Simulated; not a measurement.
# Honeycomb BAs monolayer from above and from the side

Honeycomb BAs monolayer; a = 3.375 Å in the plane. This is the relaxed structure, by PBE with D3(BJ) dispersion.

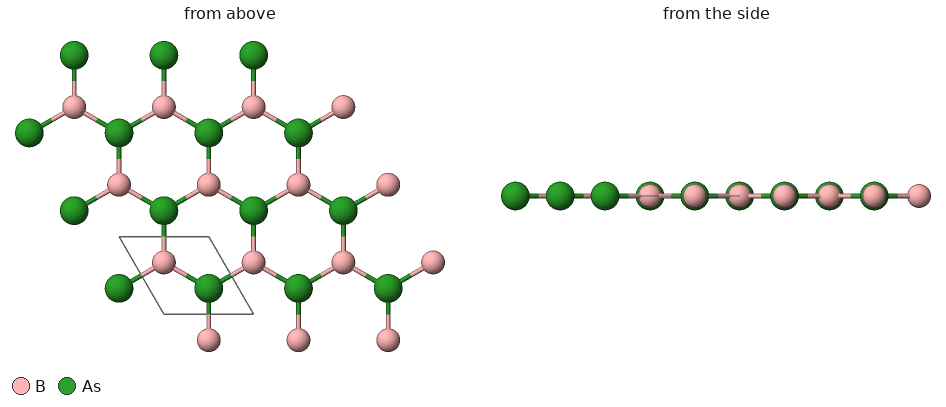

All atoms lie in one plane. Around each B lie three As, in a flat triangle, 1.95 Å away. Around each As lie three B, in a flat triangle, 1.95 Å away.

The run (cell relaxation, PBE-D3(BJ), BAs, 2 atoms, k-mesh 12×12×1, cutoff 420 eV) took 6.8 s on 4 threads of Arm Neoverse V1, shared host.
